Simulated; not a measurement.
# Y2N monolayer: phonon inputs changed

Wanted: the effect of changed and faulty phonon settings on Y2N monolayer.

Calculated with an electronic-structure code; DFT LDA, scalar-relativistic, plane waves, PAW; PAW set soft_1.

**1. Starting point**

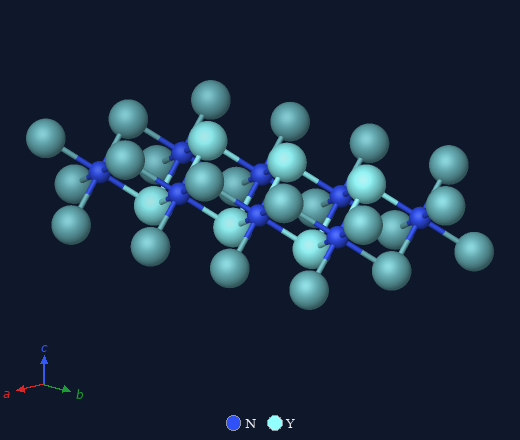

The cell as given, from a free direction (nitrogen blue, yttrium teal). 1×3×1 cells are drawn. Some periodic images of atoms are drawn too.

The cell holds 3 atoms: 1 N and 2 Y. Its edges and angles: a = 3.369 Å, b = 3.369 Å, c = 28.600 Å, α = 90.0°, β = 90.0°, γ = 120.0°. Vacuum lies along c.

**2. Linear response at the zone centre**

The cell comes from relaxations at this level that are not shown. The zone centre comes first: it holds the modes that light can see, as far as symmetry allows. No field response is asked, since the mesh shows no gap.

File input.yaml:

```yaml
crystal:
  lattice:
    - [3.3689268985, 0.0, 0.0]
    - [-1.6844634492, 2.9175762776, 0.0]
    - [0.0, 0.0, 28.6]
  atoms:
    - { symbol: "N", position: [0.0, 0.0, 0.3496503497] }
    - { symbol: "Y", position: [0.3333333333, 0.6666666667, 0.3957678431] }
    - { symbol: "Y", position: [0.6666666667, 0.3333333333, 0.3035328562] }
  periodic: [true, true, false]
kpoints:
  mp_grid: { grid: [18, 18, 1] }
hamiltonian:
  xc: lda
  pseudopotentials: { kind: paw, paw: { folder: soft_1 }, xc_functional: pbe }
scf:
  occupations: { method: methfessel_paxton, width: 0.2 }
output:
  eigenvalues: true
phonons:
  method: dfpt
```

The run is started by

```bash
$ dft run input.yaml --threads 4 --pin off --max-ram 16384MiB --backend cpu --events-out ev --progress --plain --runs-dir out
```

Numbers of over 12 decimals in the logs are rounded to 6 here.

Output:

```text
Warning: crystal.symmetry: narrowed to the stabiliser of the run's FFT grids — unitary ops 12 → 6. A phonons.method: dfpt run fills in the rows of the dynamical matrix that it does not solve by its symmetry operations, which is exact only for operations that map its FFT grids onto themselves: filled in by any other, the frequencies could depend on the order in which like atoms are typed, or, by more than the grids' own error, on where the crystal sits among the grids' points. Excluded: 6 operations. The run can therefore solve more perturbations, solve them on more k-points, or both, and cost more. [rest of the remark cut]
Engine: dft, aarch64-unknown-linux-gnu
Pseudopotentials: kind: paw
Pseudopotential: N, paw, valence charge 5, recommended cutoff 420 eV (normal), soft_1/N.paw
Pseudopotential: Y, paw, valence charge 11, recommended cutoff 420 eV (normal), soft_1/Y.paw
Functional definition: SPW92
  exchange = slater_x
  correlation = pw_c
Crystal: 3 atoms, lattice volume = 281.112 Å³
Basis set: ecut = 420 eV, 5555 PW (Γ), exchange–correlation on 48×48×384 points (8 copies of the dense FFT grid, shifted against one another)
Bands: 18, of which v1, the nominal top of the filled ones, is band 14 counted from 1 (13 counted from 0)
Symmetry: 12 space group operations
k-points: 91 of 324 (irreducible under 2 space group operations, time reversal used)
Non-local potential: N, projectors of the file, l = 0: 2, l = 1: 2, l = 2: 1
Non-local potential: Y, projectors of the file, l = 0: 3, l = 1: 2, l = 2: 2, l = 3: 1
PAW form: soft (Blöchl's): semilocal exchange-correlation on the pseudo side does not see the compensation charge
PAW frozen core: N, regenerated for the run's functional, and the local potential with it (the file was generated under x = pbe(κ = 0.804, μ = 0.219515), c = pbe(β = 0.066725))
PAW frozen core: Y, regenerated for the run's functional, and the local potential with it (the file was generated under x = pbe(κ = 0.804, μ = 0.219515), c = pbe(β = 0.066725))
PAW one-centre angular grid: N, 110 points (default); XC on 64 Gauss nodes
PAW one-centre angular grid: Y, 590 points (default); XC on 64 Gauss nodes
Initial density: superposition of atomic densities (neutral atoms: chi_scale 0, normalization atom)
Initial wavefunctions: pseudopotential atomic-orbital guess
Functional: x = slater, c = lda
SCF iter   1: F=—  HF=-7872.749908 eV  |F-HF|=—  |Δ(HF+E_count)|=         —  Δρ=5.45e-2  dr2=2.56e1  ethr=3.10e-3  ⟨swp⟩=10.3  Hψ=12796  notcnv=0
preconditioner: auto → LDOS  [metal: Δε(μ)=0.018 eV  Ē_g=7.083 eV  σ=0.200 eV  W_gap=0.08  n_scr=16 (ndim 8)  ℏωp=6.6 eV  f_vac=0.705  D(μ)=2.94/eV (n_scr^D=12)  β→1.0]
SCF iter   2: F=—  HF=-7867.855195 eV  |F-HF|=—  |Δ(HF+E_count)|=    4.89e0  S|Δr|=    0.00e0  Δρ=3.24e-2  dr2=2.27e0  ethr=3.10e-3  ⟨swp⟩=5.7  Hψ=5717  notcnv=0
SCF iter   3: F=—  HF=-7867.493072 eV  |F-HF|=—  |Δ(HF+E_count)|=   3.62e-1  S|Δr|=    0.00e0  Δρ=1.02e-2  dr2=5.75e-1  ethr=3.10e-3  ⟨swp⟩=3.8  Hψ=4555  notcnv=0
SCF iter   4: F=—  HF=-7867.401425 eV  |F-HF|=—  |Δ(HF+E_count)|=   9.16e-2  S|Δr|=    0.00e0  Δρ=1.69e-3  dr2=1.82e-2  ethr=2.13e-3  ⟨swp⟩=1.8  Hψ=2722  notcnv=0
SCF iter   5: F=—  HF=-7867.397799 eV  |F-HF|=—  |Δ(HF+E_count)|=   3.63e-3  S|Δr|=    0.00e0  Δρ=3.29e-4  dr2=4.84e-4  ethr=6.74e-5  ⟨swp⟩=3.3  Hψ=3293  notcnv=0
SCF iter   6: F=—  HF=-7867.397866 eV  |F-HF|=—  |Δ(HF+E_count)|=   6.76e-5  S|Δr|=    0.00e0  Δρ=8.81e-5  dr2=1.82e-5  ethr=1.79e-6  ⟨swp⟩=3.6  Hψ=3798  notcnv=0
SCF iter   7: F=—  HF=-7867.397869 eV  |F-HF|=—  |Δ(HF+E_count)|=   3.00e-6  S|Δr|=    0.00e0  Δρ=2.99e-5  dr2=4.65e-6  ethr=6.76e-8  ⟨swp⟩=3.3  Hψ=3874  notcnv=0
SCF iter   8: F=—  HF=-7867.397870 eV  |F-HF|=—  |Δ(HF+E_count)|=   9.14e-7  S|Δr|=    0.00e0  Δρ=1.31e-5  dr2=5.95e-7  ethr=1.72e-8  ⟨swp⟩=2.9  Hψ=3308  notcnv=0
SCF iter   9: F=—  HF=-7867.397866 eV  |F-HF|=—  |Δ(HF+E_count)|=   4.00e-6  S|Δr|=    0.00e0  Δρ=2.55e-6  dr2=3.56e-8  ethr=2.20e-9  ⟨swp⟩=3.7  Hψ=3553  notcnv=0
SCF iter  10: F=—  HF=-7867.397866 eV  |F-HF|=—  |Δ(HF+E_count)|=   4.73e-8  S|Δr|=    0.00e0  Δρ=6.81e-7  dr2=2.91e-9  ethr=1.32e-10  ⟨swp⟩=3.4  Hψ=3354  notcnv=0
SCF iter  11: F=—  HF=-7867.397866 eV  |F-HF|=—  |Δ(HF+E_count)|=   6.06e-9  S|Δr|=    0.00e0  Δρ=2.10e-7  dr2=1.51e-10  ethr=1.08e-11  ⟨swp⟩=3.4  Hψ=3506  notcnv=0
SCF iter  12: F=—  HF=-7867.397866 eV  |F-HF|=—  |Δ(HF+E_count)|=  4.67e-10  S|Δr|=    0.00e0  Δρ=7.11e-8  dr2=1.70e-11  ethr=1.00e-12  ⟨swp⟩=3.4  Hψ=3409  notcnv=0
SCF iter  13: F=-7867.397866 eV  HF=-7867.397866 eV  |F-HF|=9.09e-12  |Δ(HF+E_count)|=  4.09e-10  S|Δr|=    0.00e0  Δρ=9.00e-9  dr2=2.32e-13  ethr=1.00e-12  ⟨swp⟩=15.2  Hψ=14819  notcnv=0
SCF 1 converged in 13 iterations: F = -7867.397866 eV  dr2 = 2.32e-13
  greatest PAW one-centre occupation: 0.992 electrons in one spin orbital (limit 2), on the Y atom at site 2 (counted from 0), in its partial waves of l = 0
DFPT response loops at Γ: preconditioner auto → none (partly filled bands, converged f_vac=0.707); β = 0.50; Broyden in place of MSR1
SCF converged after 13 iterations
Stability not checked: this state was not tested for a lower state beside it, because cold or Methfessel-Paxton smearing, or corrected tetrahedra, fill the levels in a way that the test cannot read (fill_not_monotonic; see scf.lower_state_search)
Free energy (F): -7867.397866 eV
Harris-Foulkes:  -7867.397866 eV  (|F-HF|=9.09e-12)
Internal energy: -7867.397058 eV  (E = F + TS)
E sigma→0 (E₀):  -7867.397664 eV
Entropy (-TS):   -0.000808 eV (-0.269 meV/atom)
Fermi energy:    -4.165145 eV
--- Per-component energies (eV) ---
  E_band       = -604.712098
  E_kinetic    = 766.383318
  E_local      = -39127.666857  (includes V_loc(G=0)·N_el)
  E_nonlocal   = 97.656127
  E_hartree    = 19125.134043
  E_xc         = -415.008871
  E_vxc        = -487.814127  (∫ρ·V_xc dr)
  E_paw        = -5547.857444  (= ΣΔE_a)
  E_vpaw       = -103.539519  (= ΣTr[D̂ρ^β])
  E_aug_tail   = 0.000860  (compensation charges beyond the density's cutoff)
  E_ewald      = 17233.222551
  E_core_change = 0.739214  (= ΣΔE_core)
  E_smearing   = -0.000808  (= −TS)
  E_closure    = 0.000000  (closes the sum)
  Σ components = -7867.397866   (vs F -7867.397866, Δ=0.00e0)
--- Band table (eV; the first three rows and the last of 91) ---
  k-point 0: bands = [... 10 lower, -7.7981, -7.7981, -5.8638, -4.7494, -3.3881, -2.4220, -2.4220, -1.9042]
  k-point 1: bands = [... 10 lower, -7.8912, -7.7881, -5.7417, -4.7523, -3.3384, -2.7828, -2.3536, -1.7111]
  k-point 2: bands = [... 10 lower, -8.0984, -7.7619, -5.4568, -4.7518, -3.3643, -3.1495, -2.1561, -1.6955]
  k-point 90: bands = [... 10 lower, -8.1155, -7.8691, -4.3763, -3.9465, -3.6363, -3.1697, -1.3543, -1.1741]
--- Phonons (Γ-DFPT): 6 representative perturbations + reference, on 91 of 324 k-points (Σ response iterations 30) ---
  ASR residual: 1.211e-5 → 0.000e0 eV/Å²; symmetrization residual: 4.086e-6 eV/Å²
  The last average, over the group as it would stand without the narrowing to the FFT grids, took up to 1.254e-6 eV/Å² of the zone centre's force constants
  ASR residual per site (eV/Å²): 3.69e-6 1.21e-5 9.89e-6
  Γ frequencies (cm⁻¹): 0.00 0.00 0.00 137.27 137.27 201.95 334.37 427.83 427.83
  non-analytic LO–TO correction: not included (Born effective charges unavailable; polar crystals: no LO–TO splitting at Γ)
```

Run time: 1.8 min. Hardware: 4 threads of Arm Neoverse V1, shared host; peak memory 1.7 GiB.

Reading the cycles: dr2 is the Hartree energy of the density residual (eV), the measure of convergence; HF is the Harris–Foulkes estimate of the energy, which meets the free energy F at convergence.

This step gave:

```yaml
gap_on_the_k_mesh: 0 eV
sum_rule_residual_before_enforcement: 1.21e-5 eV/Å²
point_group: -3m
area_per_atom: 3.276 Å²
highest_optical_mode_at_the_zone_centre_no_lo_to_term: 427.8 cm⁻¹
lowest_optical_zone_centre_mode: 137.3 cm⁻¹
```

Patterns of degenerate modes are one choice out of their space. Modes at Γ, with each element's share of the kinetic energy:

| mode | frequency (cm⁻¹) | symmetry | N % | Y % |
| --- | --- | --- | --- | --- |
| 1 | 0.0 | acoustic | 7 | 93 |
| 2 | 0.0 | acoustic | 7 | 93 |
| 3 | 0.0 | acoustic | 7 | 93 |
| 4 | 137.3 | Eg | 0 | 100 |
| 5 | 137.3 | Eg | 0 | 100 |
| 6 | 201.9 | A1g | 0 | 100 |
| 7 | 334.4 | A2u | 93 | 7 |
| 8 | 427.8 | Eu | 93 | 7 |
| 9 | 427.8 | Eu | 93 | 7 |

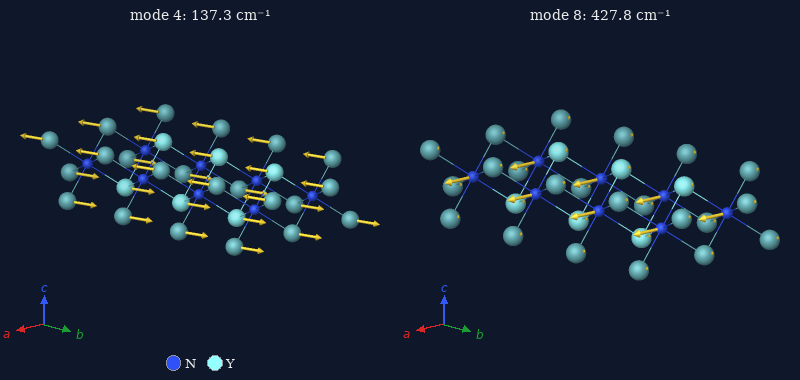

Displacement patterns of modes 4 and 8 at Γ; arrows are exaggerated. 1×3×1 cells are drawn. Some periodic images of atoms are drawn too.

Before it was imposed, the acoustic sum rule was missed by 1.2e-5 eV/Å². Small misses are needed for a sound result but don't prove that mesh and cutoff are converged. The lowest optical mode is real, 137 cm⁻¹.

**3. The dispersion**

Stability and thermal properties need the whole zone. Linear response on a 6×6×1 q mesh gives force constants as far as a supercell of that size would.

input.yaml, as its differences from that of step 2:

```diff
@@ -21 +21,10 @@
   method: dfpt
+  qmesh: [6, 6, 1]
+  temperatures: { t_max: 1000, t_step: 50 }
+  qpath:
+    path:
+      - [0.0, 0.0, 0.0]
+      - [0.5, 0.0, 0.0]
+      - [0.33333333, 0.33333333, 0.0]
+      - [0.0, 0.0, 0.0]
+    npoints: 10
```

Output:

```text
[...]
Crystal: 3 atoms, lattice volume = 281.112 Å³
Basis set: ecut = 420 eV, 5555 PW (Γ), exchange–correlation on 48×48×384 points (8 copies of the dense FFT grid, shifted against one another)
Bands: 18, of which v1, the nominal top of the filled ones, is band 14 counted from 1 (13 counted from 0)
Symmetry: 12 space group operations
k-points: 37 of 324 (irreducible under 6 space group operations, time reversal used)
[...]
SCF iter   1: F=—  HF=-7872.749940 eV  |F-HF|=—  |Δ(HF+E_count)|=         —  Δρ=5.45e-2  dr2=2.56e1  ethr=3.10e-3  ⟨swp⟩=10.3  Hψ=5208  notcnv=0
[...]
SCF iter  12: F=-7867.397866 eV  HF=-7867.397866 eV  |F-HF|=9.09e-13  |Δ(HF+E_count)|=  5.90e-10  S|Δr|=    0.00e0  Δρ=3.17e-8  dr2=2.69e-12  ethr=1.00e-12  ⟨swp⟩=16.8  Hψ=6577  notcnv=0
SCF 1 converged in 12 iterations: F = -7867.397866 eV  dr2 = 2.69e-12
[...]
phonons: the bands overlap, so this run is a metal and interpolates without the dipole-dipole term. If the crystal is really an insulator or semiconductor, its LO-TO splitting is missing
NSCF: frozen V_eff on 37 k-points
WARN: eigensolver did not converge in 4 slots of this pass, the one above among them; of largest residual over every band (k=18): 1 band(s) unlocked (lowest unlocked band 17, counted from 0; max residual 8.31e-4 eV among the unlocked bands, 8.31e-4 eV over every band); of lowest unlocked band (k=13): band 17
[...]
DFPT response loops at q = (0, 0, 0) (fractional): preconditioner auto → none (partly filled bands, converged f_vac=0.707); β = 0.50; Broyden in place of MSR1
[...]
SCF converged after 12 iterations
[...]
Free energy (F): -7867.397866 eV
[...]
Internal energy: -7867.397058 eV  (E = F + TS)
E sigma→0 (E₀):  -7867.397664 eV
Entropy (-TS):   -0.000808 eV (-0.269 meV/atom)
Fermi energy:    -4.165143 eV
[...]
--- Band table (eV; the first three rows and the last of 37) ---
  k-point 0: bands = [... 10 lower, -7.7981, -7.7981, -5.8638, -4.7494, -3.3881, -2.4220, -2.4220, -1.9042]
  k-point 1: bands = [... 10 lower, -7.8912, -7.7881, -5.7417, -4.7523, -3.3384, -2.7828, -2.3536, -1.7111]
  k-point 2: bands = [... 10 lower, -8.0984, -7.7619, -5.4568, -4.7518, -3.3643, -3.1495, -2.1561, -1.6955]
  k-point 36: bands = [... 10 lower, -8.3529, -7.7495, -3.7726, -3.7726, -3.7717, -2.8047, -1.3306, -1.3306]
--- Phonons (Γ-DFPT): 6 representative perturbations + reference (Σ response iterations 28) ---
  ASR residual: 7.664e-5 → 0.000e0 eV/Å²; symmetrization residual: 3.894e-6 eV/Å²
[...]
ASR residual per site (eV/Å²): 7.66e-5 9.24e-6 8.43e-6
  Γ frequencies (cm⁻¹): 0.00 0.00 0.00 137.27 137.27 201.95 334.37 427.83 427.83
--- Phonons (arbitrary-q DFPT): 7 irreducible q on the 6×6×1 mesh ---
  q = [0.0000, 0.0000, 0.0000] (star 1, of the zone-centre solve; hermiticity 8.91e-7, symmetrization 6.23e-11, taken by the last average 1.34e-7): -0.00 0.00 0.00 137.27 137.27 201.95 334.37 427.83 427.83
  q = [0.0000, 0.1667, 0.0000] (star 6, 9 solved perturbations on 171 of 324 k-point pairs; hermiticity 3.86e-7, symmetrization 1.72e-10, taken by the last average 5.96e-8): 35.81 64.77 101.76 140.85 153.05 203.76 340.45 424.35 430.06
[...]
q = [0.1667, 0.1667, 0.0000] (star 6, 6 solved perturbations in 1485 linear systems a pass and spin channel, the states on 324 of 324 k-point pairs; hermiticity 5.42e-7, symmetrization 1.93e-10, taken by the last average 9.78e-8): 81.40 104.56 138.01 156.72 176.04 203.20 377.30 425.47 438.63
[...]
sum rule: each row above includes the acoustic sum rule's correction from the zone centre's row sums; it moved no ω² by more than (1.22 cm⁻¹)²
  mesh force constants: q→R imaginary residual 1.61e-18; ASR residual 7.664e-5 → 0.000e0 eV/Å²; symmetrization residual 3.553e-15 eV/Å²
  interpolated dispersion: 31 rows × 9 modes
  density of states and harmonic sums: on the 24×24×1 q-mesh, interpolated from the force constants of a 6×6×1 supercell (no non-analytic term)
  largest difference from the sums on the solved wave vectors: F 2.66e-2 eV, S 3.33e-5 and C_V 6.73e-6 eV/K
  zero-point energy: 0.131661 eV/cell   skipped modes (ω ≤ 0): 3   left out of the sums: 5.79e-4 of the cell's modes: C_V's classical limit lies that fraction below 3 k_B per atom; for a crystal, a wire or a layer, F and S can be off by more, and a phonons.interpolated_qmesh denser along its periods is the remedy for the sampling
```

Elapsed: 26 min, on 4 threads; peak memory 3.5 GiB; 1.7 h of CPU time.

This step gave:

```
sum-rule residual before enforcement                       : 7.66e-5 eV/Å²
lowest frequency on the path                               : 0 cm⁻¹
highest frequency on the path or at a solved wavevector    : 448.6 cm⁻¹
mean frequency                                             : 236.1 cm⁻¹
lowest mode on the q mesh (acoustic modes at Γ apart)      : 35.81 cm⁻¹
zero-point energy per atom                                 : 43.89 meV
heat capacity at 300 K                                     : 21.93 J/(mol atoms K)
vibrational entropy at 300 K                               : 27.90 J/(mol atoms K)
edges of the widest gap between branches, on path and mesh : 219.3, 333.3 cm⁻¹
```

Frequencies (cm⁻¹) solved at each irreducible wavevector; negative means imaginary. Frequencies by wavevector, by row:

| q in reciprocal lattice units | star | mode 1 | mode 2 | mode 3 | mode 4 | mode 5 | mode 6 | mode 7 | mode 8 | mode 9 |
| --- | --- | --- | --- | --- | --- | --- | --- | --- | --- | --- |
| 0 0 0 | 1 | 0 | 0 | 0 | 137.3 | 137.3 | 201.9 | 334.4 | 427.8 | 427.8 |
| 0 0.1667 0 | 6 | 35.8 | 64.8 | 101.8 | 140.8 | 153.1 | 203.8 | 340.4 | 424.4 | 430.1 |
| 0 0.3333 0 | 6 | 99.8 | 110.9 | 146.5 | 147.7 | 187.4 | 207 | 379 | 431.2 | 432.4 |
| 0 -0.5 0 | 3 | 118.6 | 134 | 135.5 | 146.3 | 178.8 | 211.4 | 385.7 | 430.8 | 443.6 |
| 0.1667 0.1667 0 | 6 | 81.4 | 104.6 | 138 | 156.7 | 176 | 203.2 | 377.3 | 425.5 | 438.6 |
| 0.1667 0.3333 0 | 12 | 127.1 | 133.5 | 141.9 | 163.5 | 186.7 | 209.9 | 391 | 433.7 | 444.9 |
| 0.3333 0.3333 0 | 2 | 137.3 | 137.3 | 164.9 | 176.7 | 176.7 | 219.3 | 394.6 | 443 | 443 |

Symmetry leaves 7 wavevectors to solve. The lowest mode among them, the acoustic zeros apart, lies at q = (0, 0.167, 0) and is real, 35.8 cm⁻¹.

**4. Test: another q mesh**

The change under test: another q mesh. The response couples k to k + q. Against the base run the input also has a cap on SCF iterations.

This step: DFT LDA, scalar-relativistic, plane waves, PAW.

input.yaml, as its differences from that of step 3:

```diff
@@ -17,2 +17,3 @@
   occupations: { method: methfessel_paxton, width: 0.2 }
+  max_iter: 90
 output:
@@ -21,3 +22,3 @@
   method: dfpt
-  qmesh: [6, 6, 1]
+  qmesh: [5, 5, 3]
   temperatures: { t_max: 1000, t_step: 50 }
```

Output:

```text
Error: invalid value for `phonons.qmesh`: entry 3 is 3, along the vector that a slab does not repeat; type 1
```

Run time: 0.12 s. Hardware: 4 threads; peak memory 0.095 GiB.

The program refused the input before any cycle.

The program's message: “Error: invalid value for `phonons.qmesh`: entry 3 is 3, along the vector that a slab does not repeat; type 1”

The fault put into the input: a q mesh that the k mesh doesn't hold.

(Continued in part 2 of 2.)

[Logs are printed without paths, hosts, clocks, repeated set-up lines and the standing remarks that a program may print on its own settings, such as how far it seeks lower states.]

[Hosts, paths, dates, database ids (printed as entryN), source tags and the programs' standing remarks are cut or masked in the printed files.]
